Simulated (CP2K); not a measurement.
# C2H4O2 (acetic acid) at PM6

What is the vertical electron affinity of C2H4O2 (acetic acid) at PM6? 

The calculation is run with CP2K 2026.2.

2 further runs of the same task are left out: 2 set aside as unsound or not needed.

**1. Starting point**

The species is C2H4O2 (8 atoms), meant as a singlet with charge 0. As SMILES, `CC(=O)O`. Geometry: relaxed at PBE0-D4/def2-TZVP. This is one conformer, not always the lowest.

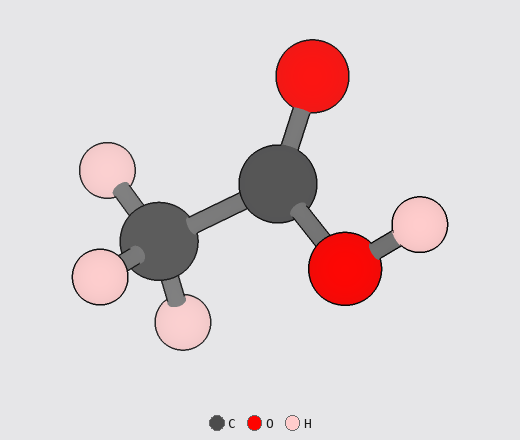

The structure, seen from a chosen angle (carbon dark grey, oxygen red, hydrogen pink).

**2. The energy at PM6**

The input, calc.inp:

```
&global
 project_name calc
 run_type ENERGY
 print_level MEDIUM
&end global

&force_eval
 method QS
 &dft
  &qs
   method PM6
   eps_default 1.0E-10
   &se
    &coulomb
     cutoff [angstrom] 50
     rc_range [angstrom] 0
    &end coulomb
    &exchange
     cutoff [angstrom] 50
     rc_range [angstrom] 0
    &end exchange
   &end se
  &end qs
  &poisson
   periodic NONE
   poisson_solver ANALYTIC
  &end poisson
  &scf
   scf_guess ATOMIC
   eps_scf 1.0E-07
   max_scf 150
   &diagonalization
    algorithm STANDARD
   &end diagonalization
   &mixing
    method DIRECT_P_MIXING
    alpha 0.4
   &end mixing
  &end scf
  &print
   &moments
    periodic F
    reference COM
    max_moment 1
   &end moments
   &mo ON
    energies T
    occupation_numbers T
    ndigits 6
    &each
     qs_scf 0
    &end each
    add_last NUMERIC
   &end mo
   &hirshfeld OFF
   &end hirshfeld
  &end print
 &end dft
 &subsys
  &cell
   abc 18.2 19.6 17.7
   periodic NONE
  &end cell
  &coord
   C     -0.014500     0.930100    -0.238800
   C      0.292500    -0.474400     0.172400
   O      1.373300    -0.900900     0.472400
   O     -0.812400    -1.243900     0.171800
   H     -0.453400     0.934500    -1.238300
   H     -0.751800     1.361000     0.441100
   H      0.897000     1.521400    -0.227000
   H     -0.530700    -2.127900     0.446200
  &end coord
  &topology
   &center_coordinates
   &end center_coordinates
  &end topology
 &end subsys
&end force_eval
```

Run with:

```sh
$ OMP_NUM_THREADS=1 cp2k.psmp -i calc.inp > calc.out 2>&1
```

What it wrote:

```text
CP2K| version string:                                       CP2K version 2026.2
[...]
 GLOBAL| Method name                                                        CP2K
[...]
 GLOBAL| Run type                                                         ENERGY
[...]
                             - Atoms:                                          8
[...]
                             - Spherical basis functions:                     20
[...]
 Number of electrons:                                                         24
[...]
     1 P_Mix/Diag. 0.40E+00    0.0     0.73496286       -26.5378925878 -2.65E+01
[...]
    18 DIIS/Diag.  0.79E-07    0.0     0.00000008       -32.4471375122 -9.95E-14
  *** SCF run converged in    18 steps ***
  Core-core repulsion energy [eV]:                           1561.96249415215152
  Core Hamiltonian energy [eV]:                             -1473.85176419931008
  Two-electron integral energy [eV]:                        -1942.08448768886296
  Electronic energy [eV]:                                   -2444.89400804374191
  Total energy [eV]:                                         -882.93151389159004
  Atomic reference energy [eV]:                               878.66928085249720
  Heat of formation [kcal/mol]:                               -98.28943665615274
[...]
 SE_DIPOLE| Moment [Debye]          1.61224233      -0.93703016       0.52415605
 SE_DIPOLE| Derivative [a.u.]       0.00000000       0.00000000       0.00000000
 ENERGY| Total FORCE_EVAL ( QS ) energy [hartree]            -32.447137512223840
[...]
```

Run time: 0.29 s. Hardware: 1 thread of Arm Neoverse V1, shared host.

**3. The doublet anion at the same level**

The input, qs.inp:

```
&GLOBAL
  PROJECT_NAME qs
  RUN_TYPE ENERGY
  PRINT_LEVEL MEDIUM
&END GLOBAL

&FORCE_EVAL
  METHOD QS
  &DFT
    CHARGE -1
    MULTIPLICITY 2
    LSD T
    # Quickstep
    &QS
      METHOD PM6
      EPS_DEFAULT 1.0E-10
      &SE
        &COULOMB
          CUTOFF [angstrom] 50
          RC_RANGE [angstrom] 0
        &END COULOMB
        &EXCHANGE
          CUTOFF [angstrom] 50
          RC_RANGE [angstrom] 0
        &END EXCHANGE
      &END SE
    &END QS
    # cluster boundary conditions
    &POISSON
      PERIODIC NONE
      POISSON_SOLVER ANALYTIC
    &END POISSON
    &SCF
      SCF_GUESS ATOMIC
      EPS_SCF 1.0E-07
      MAX_SCF 150
      &DIAGONALIZATION
        ALGORITHM STANDARD
      &END DIAGONALIZATION
      &MIXING
        METHOD DIRECT_P_MIXING
        ALPHA 0.4
      &END MIXING
    &END SCF
    # extra output
    &PRINT
      &MOMENTS
        PERIODIC F
        REFERENCE COM
        MAX_MOMENT 1
      &END MOMENTS
      &MO ON
        ENERGIES T
        OCCUPATION_NUMBERS T
        NDIGITS 6
        &EACH
          QS_SCF 0
        &END EACH
        ADD_LAST NUMERIC
      &END MO
      &HIRSHFELD OFF
      &END HIRSHFELD
    &END PRINT
  &END DFT
  &SUBSYS
    &CELL
      ABC 18.2 19.6 17.7
      PERIODIC NONE
    &END CELL
    &COORD
      C     -0.014500     0.930100    -0.238800
      C      0.292500    -0.474400     0.172400
      O      1.373300    -0.900900     0.472400
      O     -0.812400    -1.243900     0.171800
      H     -0.453400     0.934500    -1.238300
      H     -0.751800     1.361000     0.441100
      H      0.897000     1.521400    -0.227000
      H     -0.530700    -2.127900     0.446200
    &END COORD
    &TOPOLOGY
      &CENTER_COORDINATES
      &END CENTER_COORDINATES
    &END TOPOLOGY
  &END SUBSYS
&END FORCE_EVAL
```

Run with:

```sh
$ OMP_NUM_THREADS=1 cp2k.psmp -i qs.inp > qs.out 2>&1
```

What it wrote:

```text
CP2K| version string:                                       CP2K version 2026.2
[...]
 GLOBAL| Method name                                                        CP2K
[...]
 GLOBAL| Run type                                                         ENERGY
[...]
                             - Atoms:                                          8
[...]
                             - Spherical basis functions:                     20
[...]
 Number of electrons:                                                         13
[...]
     1 P_Mix/Diag. 0.40E+00    0.0     0.40595530       -26.7839094374 -2.68E+01
[...]
    18 DIIS/Diag.  0.72E-07    0.0     0.00000009       -32.4406945564 -1.07E-12
  *** SCF run converged in    18 steps ***
  Core-core repulsion energy [eV]:                           1561.96249415215152
  Core Hamiltonian energy [eV]:                             -1513.45232569445807
  Two-electron integral energy [eV]:                        -1862.53272120949896
  Electronic energy [eV]:                                   -2444.71868629920755
  Total energy [eV]:                                         -882.75619214705614
  Atomic reference energy [eV]:                               878.66928085249720
  Heat of formation [kcal/mol]:                               -94.24642086002994
[...]
 SE_DIPOLE| Moment [Debye]          2.46702727      -1.26677891       0.75971997
 SE_DIPOLE| Derivative [a.u.]       0.00000000       0.00000000       0.00000000
 ENERGY| Total FORCE_EVAL ( QS ) energy [hartree]            -32.440694556383811
[...]
```

Run time: 0.3 s. Hardware: 1 thread of Arm Neoverse V1, shared host.

**4. What came out**

Level: PM6.

| quantity | value |
| --- | --- |
| singlet C2H4O2: total energy | -32.44714 Eh |
| singlet C2H4O2: dipole moment | 1.94 D |
| singlet C2H4O2: HOMO energy | -11.42 eV |
| singlet C2H4O2: heat of formation | -98.3 kcal/mol |
| doublet anion: total energy | -32.44069 Eh |
| doublet anion: HOMO energy (highest over α and β) | -0.14 eV |
| doublet anion: heat of formation | -94.2 kcal/mol |
| vertical electron affinity (to the doublet anion) | -0.175 eV |

What this shows: The anion lies 0.18 eV (16.9 kJ/mol) above the neutral: the electron isn't bound at this level.
